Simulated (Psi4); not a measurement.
# C3N2 (SMILES N#C[C]C#N): UHF/aug-cc-pVDZ

Aim: the vertical electron affinity of C3N2 at UHF/aug-cc-pVDZ, from 2 runs. 

Program for the calculation: Psi4 1.11.

3 further runs of the same task are left out: 3 set aside as unsound or not needed.

## Step 1: Starting point

C3N2: 5 atoms, total charge 0, spin state triplet. As SMILES, `N#C[C]C#N`. Geometry: relaxed at GFN2-xTB.

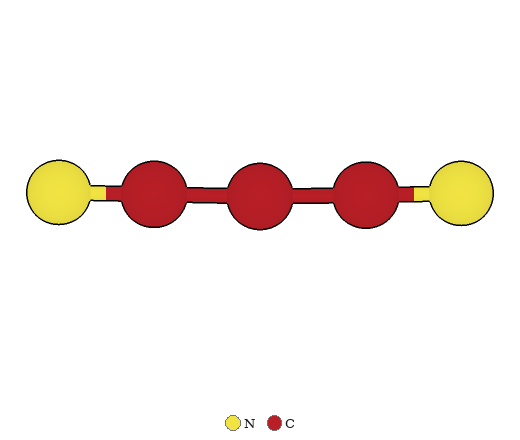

Viewed from a chosen angle; nitrogen yellow, carbon red.

## Step 2: The energy at UHF/aug-cc-pVDZ

File calc.dat:

```
memory 1600 MB

molecule m {
  0 3
  N      1.532090    -0.692390     1.823170
  C      0.795650    -0.360720     0.970750
  C     -0.020320     0.001870     0.017360
  C     -0.802850     0.361180    -0.964270
  N     -1.504560     0.690070    -1.847020
  units angstrom
  symmetry c1
}

set {
  basis aug-cc-pVDZ
  reference uhf
  puream true
  e_convergence 1e-09
  d_convergence 1e-08
  scf_type pk
  maxiter 200
}

E, wfn = energy("scf", return_wfn=True)
```

Command:

```console
$ psi4 calc.dat calc.out -n 1
```

calc.out:

```text
[...]
  Running in c1 symmetry.
[...]
  Nuclear repulsion =  109.204505553088751
[...]
  Multiplicity = 3
[...]
  Nalpha       = 17
  Nbeta        = 15
[...]
    Number of basis functions: 115
[...]
   @UHF iter   1:  -222.31236464584779   -1.42717e+00   3.15105e-03 DIIS/ADIIS
[...]
   @UHF iter  16:  -222.44699417890408   -1.70814e-11   7.14766e-09 DIIS
[...]
   @S^2 Observed:                2.671146744E+00
[...]
    Orbital Energies [Eh]
    ---------------------
    Alpha Occupied:
       1A    -15.662555     2A    -15.662423     3A    -11.366082
       4A    -11.318366     5A    -11.318323     6A     -1.318439
       7A     -1.312695     8A     -1.142188     9A     -0.904353
      10A     -0.652537    11A     -0.645888    12A     -0.640080
      13A     -0.640078    14A     -0.585304    15A     -0.585286
      16A     -0.468605    17A     -0.468540
    Alpha Virtual:
      18A      0.049499    19A      0.071409    20A      0.074907
      21A      0.074922    22A      0.098480    23A      0.123052
      24A      0.123078    25A      0.137531    26A      0.141846
[...]
  @UHF Final Energy:  -222.44699417890408
   => Energetics <=
    Nuclear Repulsion Energy =            109.2045055530887510
    One-Electron Energy =                -515.6124152249653889
    Two-Electron Energy =                 183.9609154929725321
    Total Energy =                       -222.4469941789040774
  UHF NO Occupations:
  HONO-2 :   15  A 1.8829502
  HONO-1 :   16  A 1.0000000
[...]
 Multipole Moments:
 ------------------------------------------------------------------------------------
     Multipole            Electronic (a.u.)      Nuclear  (a.u.)        Total (a.u.)
 ------------------------------------------------------------------------------------
 L = 1.  Multiply by 2.5417464519 to convert [e a0] to [Debye]
 Dipole X            :         -0.0205743           -0.0000749           -0.0206493
 Dipole Y            :          0.0019305            0.0000063            0.0019368
 Dipole Z            :          0.0166233            0.0000649            0.0166882
 Magnitude           :                                                    0.0266203
[...]
```

Wall time 7.8 s (1 thread of Intel Xeon Platinum 8124M at 3.00GHz (Skylake/Cascade Lake), shared host); peak memory 0.54 GiB.

## Step 3: The doublet anion: energy and forces at UHF/aug-cc-pVDZ

File run_ase.py:

```python
import numpy as np
from ase.calculators.psi4 import Psi4
from ase import Atoms

a = Atoms(['N', 'C', 'C', 'C', 'N'], positions=[
    [1.532090, -0.692390, 1.823170],
    [0.795650, -0.360720, 0.970750],
    [-0.020320, 0.001870, 0.017360],
    [-0.802850, 0.361180, -0.964270],
    [-1.504560, 0.690070, -1.847020],
])
calc = Psi4(atoms=a, method='hf', basis='aug-cc-pVDZ', memory='1600MB', num_threads=1, charge=-1, multiplicity=2, label='c3n2', reference='uhf')
calc.psi4.set_options({'puream': True, 'e_convergence': 1e-09, 'd_convergence': 1e-08, 'scf_type': 'pk', 'maxiter': 200})
a.calc = calc

forces = a.get_forces()
print(f'energy: {a.get_potential_energy():.6f} eV')
print('forces / eV A^-1')
print(np.round(forces, 5))
```

Command:

```console
$ python run_ase.py
```

c3n2.dat:

```text
[...]
  Running in c1 symmetry.
[...]
  Nuclear repulsion =  109.204505553088751
[...]
  Multiplicity = 2
[...]
  Nalpha       = 17
  Nbeta        = 16
[...]
    Number of basis functions: 115
[...]
   @UHF iter   1:  -222.35580545271500   -1.47061e+00   3.87923e-03 ADIIS/DIIS
[...]
   @UHF iter  18:  -222.48496426066419   -7.38964e-12   8.11114e-09 DIIS
[...]
   @S^2 Observed:                9.800304267E-01
[...]
    Orbital Energies [Eh]
    ---------------------
    Alpha Occupied:
       1A    -15.393676     2A    -15.393630     3A    -11.109898
       4A    -11.109814     5A    -11.069059     6A     -1.056683
       7A     -1.049547     8A     -0.864531     9A     -0.656676
      10A     -0.402281    11A     -0.395066    12A     -0.391379
      13A     -0.372055    14A     -0.334646    15A     -0.311614
      16A     -0.188709    17A     -0.145174
    Alpha Virtual:
      18A      0.190273    19A      0.194619    20A      0.204642
      21A      0.207227    22A      0.219902    23A      0.253724
      24A      0.266775    25A      0.270048    26A      0.319788
[...]
  @UHF Final Energy:  -222.48496426066419
   => Energetics <=
    Nuclear Repulsion Energy =            109.2045055530887510
    One-Electron Energy =                -523.4844192133285787
    Two-Electron Energy =                 191.7949493995756143
    Total Energy =                       -222.4849642606641851
  UHF NO Occupations:
  HONO-2 :   15  A 1.9695017
  HONO-1 :   16  A 1.9252228
[...]
 Multipole Moments:
 ------------------------------------------------------------------------------------
     Multipole            Electronic (a.u.)      Nuclear  (a.u.)        Total (a.u.)
 ------------------------------------------------------------------------------------
 L = 1.  Multiply by 2.5417464519 to convert [e a0] to [Debye]
 Dipole X            :         -0.0038289           -0.0000749           -0.0039039
 Dipole Y            :          0.0002749            0.0000063            0.0002813
 Dipole Z            :          0.0057570            0.0000649            0.0058220
 Magnitude           :                                                    0.0070153
[...]
  -Total Gradient:
     Atom            X                  Y                   Z
    ------   -----------------  -----------------  -----------------
       1       -0.011092807907     0.004927328593    -0.014026267338
       2       -0.002174194922     0.000854925446     0.000495501525
       3        0.002059188816    -0.000052907723    -0.002161992773
       4       -0.000040890930    -0.000904366682     0.002316941215
       5        0.011248704943    -0.004824979635     0.013375817371
[...]
```

The script printed:

```text
energy: -6054.124247 eV
forces / eV A^-1
[[ 0.57042 -0.25337  0.72126]
 [ 0.1118  -0.04396 -0.02548]
 [-0.10589  0.00272  0.11117]
 [ 0.0021   0.0465  -0.11914]
 [-0.57843  0.24811 -0.68781]]
```

Run time: 20 s. Hardware: 1 thread of Intel Xeon Platinum 8124M at 3.00GHz (Skylake/Cascade Lake), shared host; peak memory 0.56 GiB.

## Step 4: What came out

At UHF/aug-cc-pVDZ:

```
                                         quantity          value
                       triplet C3N2: total energy  -222.44699 Eh
                      triplet C3N2: dipole moment         0.07 D
 triplet C3N2: HOMO energy (highest over α and β)      -12.75 eV
  triplet C3N2: LUMO energy (lowest over α and β)        0.35 eV
                               triplet C3N2: ⟨S²⟩          2.671
                      doublet anion: total energy  -222.48496 Eh
doublet anion: HOMO energy (highest over α and β)       -2.70 eV
 doublet anion: LUMO energy (lowest over α and β)        5.18 eV
                              doublet anion: ⟨S²⟩          0.980
          doublet anion: largest force on an atom     0.954 eV/Å
vertical electron affinity (to the doublet anion)       1.033 eV
```

What this shows: At fixed nuclei the extra electron is bound by 1.03 eV (24 kcal/mol). ⟨S²⟩ (triplet C3N2) is 2.67 where a pure triplet has 2.00: the reference is spin-contaminated. ⟨S²⟩ (doublet anion) is 0.98 where a pure doublet has 0.75: the reference is spin-contaminated.
